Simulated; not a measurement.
# armchair SiC nanoribbon (N = 3, H edges): bands under strain, part 2 of 3

Wanted: the relaxed geometry and the bands of the armchair SiC nanoribbon (N = 3, H edges).

DFT PBE, plane waves, PAW; relaxation of a wire's period (the session's first sound run).

So far. Step 2 (Relaxing the period): The cell's length comes to 5.441 Å with spin left out.

**3. The perfect wire**

This step: DFT PBE, plane waves, PAW; bands of a perfect wire.

At the relaxed period the bands are computed along the axis; those that cross an energy going forward count the channels that a perfect wire would open there.

File input.yaml:

```yaml
crystal:
  lattice:
    - [12.56, 0.0, 0.0]
    - [0.0, 7.0, 0.0]
    - [0.0, 0.0, 5.4413232802]
  atoms:
    - { symbol: Si, position: [0.380726785, 0.5, 0.008315766] }
    - { symbol: Si, position: [0.619263907, 0.5, 0.008315766] }
    - { symbol: C, position: [0.379003648, 0.5, 0.329537147] }
    - { symbol: C, position: [0.620987044, 0.5, 0.329537147] }
    - { symbol: H, position: [0.302278657, 0.5, 0.423701311] }
    - { symbol: H, position: [0.697712035, 0.5, 0.423701311] }
    - { symbol: Si, position: [0.499995346, 0.5, 0.499845496] }
    - { symbol: C, position: [0.499995346, 0.5, 0.831281783] }
    - { symbol: H, position: [0.277299631, 0.5, 0.873627015] }
    - { symbol: H, position: [0.722691061, 0.5, 0.873627015] }
kpoints:
  mp_grid: { grid: [1, 1, 15] }
  band_path: { path: ["Γ", Z], npoints: 90 }
scf:
  occupations: { method: fermi_dirac, width: 0.05 }
hamiltonian:
  xc: pbe
output:
  dos: { e_range: [-5, 4] }
  write_potential: true
  write_density: true
  volumetric_format: npy
```

On the command line:

```
$ dft run input.yaml --threads 4 --pin off --max-ram 16384MiB --backend cpu --events-out ev --progress --plain --runs-dir out
```

Numbers of over 12 decimals in the logs are rounded to 6 here.

The log of the run:

```text
[...]
Crystal: 10 atoms, lattice volume = 478.401 Å³
Basis set: ecut = 420 eV, 9321 PW (Γ)
Bands: 24, of which v1, the nominal top of the filled ones, is band 14 counted from 1 (13 counted from 0)
Symmetry: 4 space group operations
[...]
k-points: 8 of 15 (time reversal used)
[...]
SCF iter   1: F=—  HF=-2720.960724 eV  |F-HF|=—  |Δ(HF+E_count)|=         —  Δρ=1.89e-3  dr2=2.20e-2  ethr=1.77e-3  ⟨swp⟩=8.9  Hψ=1352  notcnv=0  defer=3
[...]
SCF iter   7: F=-2720.978140 eV  HF=-2720.978140 eV  |F-HF|=1.91e-7  |Δ(HF+E_count)|=   1.76e-6  Δρ=3.89e-6  dr2=8.14e-8  ethr=3.57e-10  ⟨swp⟩=11.4  Hψ=1066  notcnv=0
SCF 1 converged in 7 iterations: F = -2720.978140 eV  dr2 = 8.14e-8
[...]
NSCF: frozen V_eff on 91 k-points
WARN: The output density's exchange-correlation potential varies sharply where the density is thin. Do not read a vacuum level from v_tot or v_xc, or from such a field of the output density. On a cell that repeats whose density bears no net charge and no dipole along the vacuum's axis use v_es (v_loc + v_h of the components); under efield.dipole_correction with no amplitude use v_es + v_field, which holds any externa [...]
SCF converged after 7 iterations
Free energy (F): -2720.978140 eV
[...]
Internal energy: -2720.978140 eV  (E = F + TS)
E sigma→0 (E₀):  -2720.978140 eV
Fermi energy:    -1.754045 eV
[...]
--- Band table (eV; the first three rows and the last of 8) ---
  k-point 0: bands = [... 10 lower, -5.1869, -5.1637, -3.5978, -2.9528, -0.5557, 0.3860, 0.5866, 1.0020, ... 6 higher]
  k-point 1: bands = [... 10 lower, -5.2045, -5.1701, -3.5909, -3.0262, -0.4788, 0.3512, 0.5942, 1.0214, ... 6 higher]
  k-point 2: bands = [... 10 lower, -5.2544, -5.1988, -3.5709, -3.2196, -0.2755, 0.2556, 0.6186, 1.0792, ... 6 higher]
  k-point 7: bands = [... 10 lower, -5.5514, -4.9983, -4.5565, -3.4215, -0.3184, 1.0995, 1.2775, 1.3647, ... 6 higher]
```

Run time: 15 s. Hardware: 4 threads of Arm Neoverse V1, shared host; peak memory 0.92 GiB; 60 s of CPU time.

The column dr2 measures how far the density is from self-consistency, as an energy; F and HF (Harris–Foulkes) agree once it is small.

This step gave:

```
band gap : 2.397 eV
```

Electronic bands along the path, in eV, zero at the Fermi level:

```
point  band 11  band 12  band 13  band 14  band 15  band 16  band 17  band 18
    Γ    -3.43    -3.41    -1.84    -1.20     1.20     2.14     2.34     2.76
    Z    -3.80    -3.21    -2.84    -1.67     1.43     2.88     3.08     3.10
```

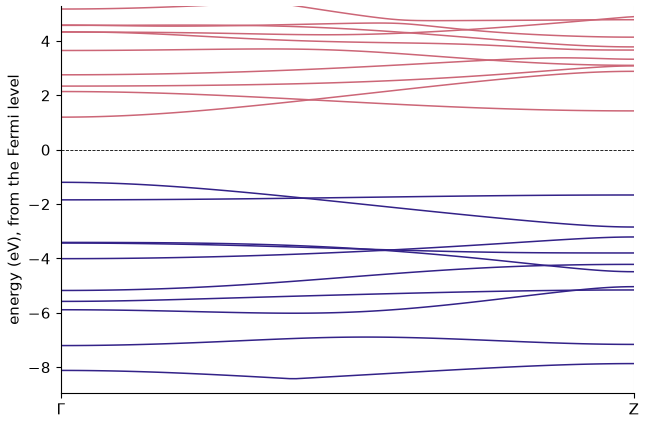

Electronic bands along the path; lines of filled and empty bands in two colours.

The gap is 2.40 eV, with spin left out.

On this path the gap is direct, 2.40 eV, with the valence top at Γ and the conduction bottom at Γ.

**4. Strain along the wire, period over the relaxed period 0.96, k-mesh 1×1×12**

This step: DFT PBE, plane waves, PAW; relaxation at a fixed period.

The period is set to 0.96 times the relaxed one and the atoms relax within it: strain changes bond lengths and angles, which shifts the bands against each other. Against the first PBE run of this kind, the mesh along the wire has 12 points against 15.

The cell differs from the one that the last finished run ended in (c 5.441 → 5.224 Å).

input.yaml, as its differences from that of step 3:

```diff
@@ -4,3 +4,3 @@
     - [0.0, 7.0, 0.0]
-    - [0.0, 0.0, 5.4413232802]
+    - [0.0, 0.0, 5.223670349]
   atoms:
@@ -17,3 +17,3 @@
 kpoints:
-  mp_grid: { grid: [1, 1, 15] }
+  mp_grid: { grid: [1, 1, 12] }
   band_path: { path: ["Γ", Z], npoints: 90 }
@@ -23,6 +23,6 @@
   xc: pbe
+relax:
+  max_steps: 40
+  f_tol: 0.02
 output:
-  dos: { e_range: [-5, 4] }
-  write_potential: true
-  write_density: true
-  volumetric_format: npy
+  stress: true
```

The log of the run:

```text
Warning: output.stress: scf.convergence.dr2_threshold = 1e-7 eV (the SCF's general default) is looser than the 1e-9 eV advised for a printed stress (1e-10 eV for each atom of the cell: 10). What an SCF threshold leaves in a stress goes as its square root, and in the free energy as the threshold itself, and one threshold admits the most on a small cell: [figures from the program's tests cut] Every solve of this run an [...]
[...]
Crystal: 10 atoms, lattice volume = 459.265 Å³
Basis set: ecut = 420 eV, 8991 PW (Γ), exchange–correlation on 180×96×72 points (8 copies of the dense FFT grid, shifted against one another)
Bands: 24, of which v1, the nominal top of the filled ones, is band 14 counted from 1 (13 counted from 0)
Symmetry: 4 space group operations
[...]
k-points: 7 of 12 (time reversal used)
[...]
SCF iter   1: F=—  HF=-2720.673992 eV  |F-HF|=—  |Δ(HF+E_count)|=         —  Δρ=1.87e-3  dr2=2.32e-2  ethr=1.77e-3  ⟨swp⟩=8.9  Hψ=1186  notcnv=0  defer=4
[...]
SCF iter   6: F=-2720.691247 eV  HF=-2720.691247 eV  |F-HF|=5.09e-9  |Δ(HF+E_count)|=   3.66e-6  Δρ=1.22e-5  dr2=1.09e-6  ethr=1.99e-8  ⟨swp⟩=3.0  Hψ=584  notcnv=0
SCF 1 converged in 6 iterations: F = -2720.691247 eV  dr2 = 1.09e-6
[...]
relax step   1: F+E_penalty+E_count = -2720.69124676 eV  Δ(F+E_penalty+E_count) = +0.000e0 eV  max|allowed force component| = 1.549e0 eV/Å  Δτ_max = 0.0000 Å  (6 SCF iters, dr2 threshold 1.00e-5 eV, accepted)
[...]
SCF iter   5: F=-2720.803330 eV  HF=-2720.803337 eV  |F-HF|=6.79e-6  |Δ(HF+E_count)|=   4.80e-6  Δρ=4.94e-5  dr2=1.30e-5  ethr=3.57e-7  ⟨swp⟩=3.0  Hψ=596  notcnv=0
SCF 2 converged in 5 iterations: F = -2720.803330 eV  dr2 = 1.30e-5
[...]
relax step   2: F+E_penalty+E_count = -2720.80332988 eV  Δ(F+E_penalty+E_count) = -1.121e-1 eV  max|allowed force component| = 8.081e-1 eV/Å  Δτ_max = 0.0496 Å  (5 SCF iters, dr2 threshold 1.00e-4 eV, accepted)
SCF iter   1: F=—  HF=-2720.858039 eV  |F-HF|=—  |Δ(HF+E_count)|=         —  Δρ=3.49e-3  dr2=4.64e-2  ethr=1.87e-3  ⟨swp⟩=4.0  Hψ=498  notcnv=0  defer=34
[...]
SCF iter   5: F=-2720.846545 eV  HF=-2720.846558 eV  |F-HF|=1.30e-5  |Δ(HF+E_count)|=   8.96e-6  Δρ=5.56e-5  dr2=1.95e-5  ethr=1.46e-7  ⟨swp⟩=5.0  Hψ=547  notcnv=0
SCF 3 converged in 5 iterations: F = -2720.846545 eV  dr2 = 1.95e-5
[...]
relax step   3: F+E_penalty+E_count = -2720.84654463 eV  Δ(F+E_penalty+E_count) = -4.321e-2 eV  max|allowed force component| = 1.109e-1 eV/Å  Δτ_max = 0.0455 Å  (5 SCF iters, dr2 threshold 4.08e-5 eV, accepted)
[...]
relax step   4: F+E_penalty+E_count = -2720.84770076 eV  Δ(F+E_penalty+E_count) = -1.156e-3 eV  max|allowed force component| = 4.073e-2 eV/Å  Δτ_max = 0.0145 Å  (5 SCF iters, dr2 threshold 7.69e-7 eV, accepted)
SCF iter   1: F=—  HF=-2720.847629 eV  |F-HF|=—  |Δ(HF+E_count)|=         —  Δρ=2.75e-4  dr2=2.95e-4  ethr=6.65e-6  ⟨swp⟩=2.0  Hψ=414  notcnv=0  defer=34
[...]
SCF iter   5: F=-2720.847858 eV  HF=-2720.847858 eV  |F-HF|=1.46e-8  |Δ(HF+E_count)|=   6.17e-8  Δρ=3.02e-6  dr2=3.95e-8  ethr=3.57e-10  ⟨swp⟩=5.0  Hψ=562  notcnv=0
SCF 5 converged in 5 iterations: F = -2720.847858 eV  dr2 = 3.95e-8
[...]
relax step   5: F+E_penalty+E_count = -2720.84785812 eV  Δ(F+E_penalty+E_count) = -1.574e-4 eV  max|allowed force component| = 6.002e-3 eV/Å  Δτ_max = 0.0066 Å  (5 SCF iters, accepted)
[...]
the band table was solved once a step of the walk had ended and its energy, with any forces and stress, was formed, with the checks that follow a solve (1430 applications of the Hamiltonian). They found nothing against the state; the energy, forces and stress were not computed again (output.eigenvalues in the input reference)
[...]
SCF converged after 5 iterations
Free energy (F): -2720.847858 eV
[...]
Internal energy: -2720.847858 eV  (E = F + TS)
E sigma→0 (E₀):  -2720.847858 eV
Fermi energy:    -1.541802 eV
[...]
--- Forces (eV/Å), atoms counted from 1 ---
  atom   1  Si    -0.00600175    -0.00000000    -0.00487167
  atom   2  Si     0.00600175    -0.00000000    -0.00487167
  atom   3  C      0.00221152     0.00000000     0.00220478
  atom   4  C     -0.00221152     0.00000000     0.00220478
  atom   5  H      0.00067883     0.00000000    -0.00341479
  atom   6  H     -0.00067883     0.00000000    -0.00341479
  atom   7  Si    -0.00000000     0.00000000     0.00240317
  atom   8  C     -0.00000000     0.00000000     0.00111537
  atom   9  H     -0.00283120    -0.00000000     0.00434587
  atom  10  H      0.00283120     0.00000000     0.00434587
  max |Σ_I F_I| component: 4.69e-5 eV/Å
--- Stress (GPa, compression-positive) ---
        0.009588      -0.000000      -0.000000
       -0.000000       0.222083      -0.000000
       -0.000000      -0.000000       2.202289
  P = ⅓ Tr σ = 0.8113 GPa (8.113 kbar)
--- Band table (eV; the first three rows and the last of 7) ---
  k-point 0: bands = [... 10 lower, -5.1031, -4.9661, -3.6089, -2.7319, -0.2857, 0.5713, 0.6937, 0.9848, ... 6 higher]
  k-point 1: bands = [... 10 lower, -5.1375, -4.9499, -3.5951, -2.8507, -0.1754, 0.5034, 0.7092, 1.0197, ... 6 higher]
  k-point 2: bands = [... 10 lower, -5.2292, -4.9392, -3.5559, -3.1483, 0.0975, 0.3265, 0.7586, 1.1234, ... 6 higher]
  k-point 6: bands = [... 10 lower, -5.3030, -4.8582, -4.5185, -3.3728, -0.3174, 1.2575, 1.4580, 1.6732, ... 6 higher]
--- Relaxed structure (5 steps of the walk, 5 accepted, 0 SCFs on fresh bases) ---
  F+E_penalty+E_count = -2720.84785812 eV   max|allowed force component| = 6.002e-3 eV/Å
  atoms:
    - { symbol: Si, position: [0.377873, 0.500000, 0.00317215] }
    - { symbol: Si, position: [0.622118, 0.500000, 0.00317215] }
    - { symbol: C, position: [0.375818, 0.500000, 0.334501] }
    - { symbol: C, position: [0.624172, 0.500000, 0.334501] }
    - { symbol: H, position: [0.301501, 0.500000, 0.441842] }
    - { symbol: H, position: [0.698490, 0.500000, 0.441842] }
    - { symbol: Si, position: [0.499995, 0.500000, 0.495969] }
    - { symbol: C, position: [0.499995, 0.500000, 0.835359] }
    - { symbol: H, position: [0.276435, 0.500000, 0.855566] }
    - { symbol: H, position: [0.723556, 0.500000, 0.855566] }
```

Run time: 19 s. Hardware: 4 threads; peak memory 0.94 GiB.

Relaxation path:

```csv
step,energy less that of the first step (eV),largest force component (eV/Å)
1,0.0000,1.5491
2,-0.1121,0.8081
3,-0.1553,0.1109
4,-0.1565,0.0407
5,-0.1566,0.0060
```

Forces are held to the 4 operations that the run works with; a distortion that breaks them can't arise in this run.

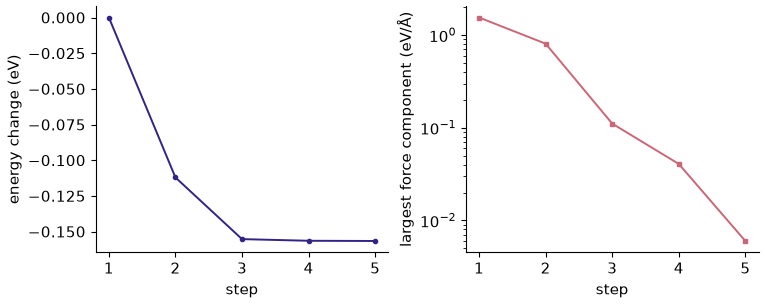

Energy and largest force along the relaxation.

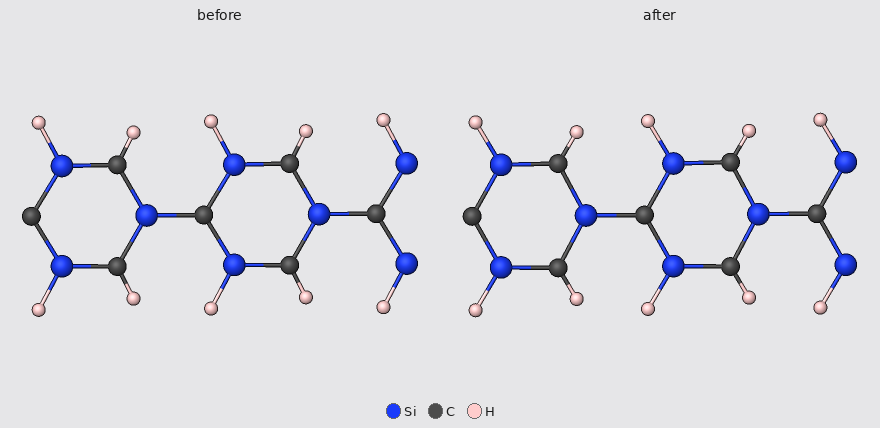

The structure before and after the relaxation, drawn at the same scale.

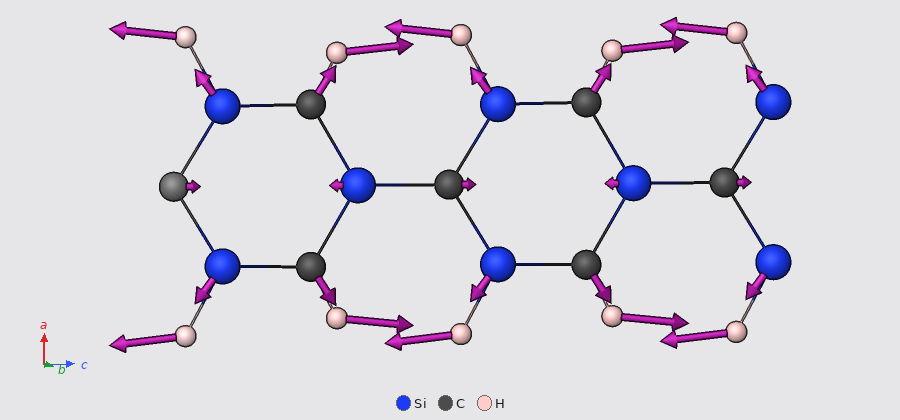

Displacements in the relaxation, exaggerated; the longest in the cell stands for 0.10 Å. 1×1×2 cells are drawn. Some periodic images of atoms are drawn too.

The atoms that moved most (Å):

```csv
atom,dx,dy,dz,length
H6,0.010,0.000,0.095,0.095
H5,-0.010,0.000,0.095,0.095
H9,-0.011,0.000,-0.094,0.095
H10,0.011,0.000,-0.094,0.095
C3,-0.040,0.000,0.026,0.048
C4,0.040,0.000,0.026,0.048
Si1,-0.036,0.000,-0.027,0.045
Si2,0.036,0.000,-0.027,0.045
```

Final coordinates:

```xyz
10
Lattice="12.5600 0.0000 0.0000 0.0000 7.0000 0.0000 0.0000 0.0000 5.2237" Properties=species:S:1:pos:R:3
Si    4.7461    3.5000    0.0166
Si    7.8138    3.5000    0.0166
C     4.7203    3.5000    1.7473
C     7.8396    3.5000    1.7473
H     3.7868    3.5000    2.3080
H     8.7730    3.5000    2.3080
Si    6.2799    3.5000    2.5908
C     6.2799    3.5000    4.3636
H     3.4720    3.5000    4.4692
H     9.0879    3.5000    4.4692
```

Numbers from this step:

```yaml
band_gap: 2.414 eV
```

The electronic bands at the labelled points (eV, zero at the Fermi level):

```csv
point,band 11,band 12,band 13,band 14,band 15,band 16,band 17,band 18
Γ,-3.56,-3.42,-2.07,-1.19,1.26,2.11,2.24,2.53
Z,-3.76,-3.32,-2.98,-1.83,1.22,2.80,3.00,3.21
```

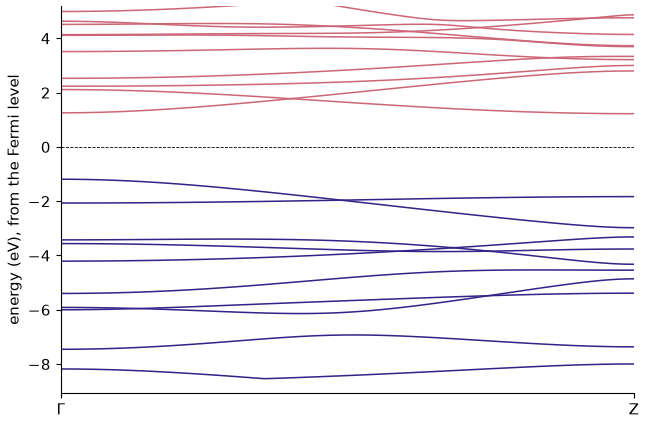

Electronic bands along the path; lines of filled and empty bands in two colours.

The gap is 2.41 eV, against 2.40 eV under PBE at the relaxed period.

**5. At a strained period, period over the relaxed period 0.98, k-mesh 1×1×12**

The period is set to 0.98 times the relaxed one and the atoms relax within it: strain changes bond lengths and angles, which shifts the bands against each other. Against the first PBE run of this kind, the mesh along the wire has 12 points against 15.

The cell differs from the one that the last finished run ended in (c 5.224 → 5.332 Å).

input.yaml, as its differences from that of step 4:

```diff
@@ -4,3 +4,3 @@
     - [0.0, 7.0, 0.0]
-    - [0.0, 0.0, 5.223670349]
+    - [0.0, 0.0, 5.3324968146]
   atoms:
```

The log of the run:

```text
[...]
Crystal: 10 atoms, lattice volume = 468.833 Å³
Basis set: ecut = 420 eV, 9159 PW (Γ), exchange–correlation on 180×96×72 points (8 copies of the dense FFT grid, shifted against one another)
Bands: 24, of which v1, the nominal top of the filled ones, is band 14 counted from 1 (13 counted from 0)
Symmetry: 4 space group operations
[...]
- { symbol: Si, position: [0.620698, 0.5, 0.00593243] }
    - { symbol: C, position: [0.377464, 0.5, 0.332198] }
    - { symbol: C, position: [0.622527, 0.5, 0.332198] }
    - { symbol: H, position: [0.301687, 0.5, 0.432029] }
    - { symbol: H, position: [0.698303, 0.5, 0.432029] }
    - { symbol: Si, position: [0.499995, 0.5, 0.498345] }
    - { symbol: C, position: [0.499995, 0.5, 0.833429] }
    - { symbol: H, position: [0.276869, 0.5, 0.864699] }
    - { symbol: H, position: [0.723122, 0.5, 0.864699] }
[key lines of the parts left out:]
SCF converged after 5 iterations
Free energy (F): -2720.945509 eV
Fermi energy:    -1.637121 eV
P = ⅓ Tr σ = 0.4305 GPa (4.305 kbar)
```

Elapsed: 18 s, on 4 threads; peak memory 0.95 GiB; 71 s of CPU time.

The steps of the relaxation:

| step | energy less that of the first step (eV) | largest force component (eV/Å) |
| --- | --- | --- |
| 1 | 0.0000 | 0.6885 |
| 2 | -0.0263 | 0.3603 |
| 3 | -0.0359 | 0.0464 |
| 4 | -0.0360 | 0.0173 |

The run keeps the 4 symmetry operations that it works with, so distortions that break them were not tested.

The atoms that moved most (Å):

| atom | dx | dy | dz | length |
| --- | --- | --- | --- | --- |
| H10 | 0.005 | 0.000 | -0.048 | 0.048 |
| H9 | -0.005 | 0.000 | -0.048 | 0.048 |
| H5 | -0.007 | 0.000 | 0.044 | 0.045 |
| H6 | 0.007 | 0.000 | 0.044 | 0.045 |
| C4 | 0.019 | 0.000 | 0.014 | 0.024 |
| C3 | -0.019 | 0.000 | 0.014 | 0.024 |
| Si1 | -0.018 | 0.000 | -0.013 | 0.022 |
| Si2 | 0.018 | 0.000 | -0.013 | 0.022 |

Final coordinates:

```xyz
10
Lattice="12.5600 0.0000 0.0000 0.0000 7.0000 0.0000 0.0000 0.0000 5.3325" Properties=species:S:1:pos:R:3
Si    4.7639    3.5000    0.0316
Si    7.7960    3.5000    0.0316
C     4.7409    3.5000    1.7714
C     7.8189    3.5000    1.7714
H     3.7892    3.5000    2.3038
H     8.7707    3.5000    2.3038
Si    6.2799    3.5000    2.6574
C     6.2799    3.5000    4.4443
H     3.4775    3.5000    4.6110
H     9.0824    3.5000    4.6110
```

The gap is 2.42 eV, against 2.40 eV under PBE at the relaxed period.

(Part 2 of 3 ends here.)

[Logs are printed without paths, hosts, clocks, repeated set-up lines and the standing remarks that a program may print on its own settings, such as how far it seeks lower states.]

[Hosts, paths, dates, database ids (printed as entryN), source tags and the programs' standing remarks are cut or masked in the printed files.]
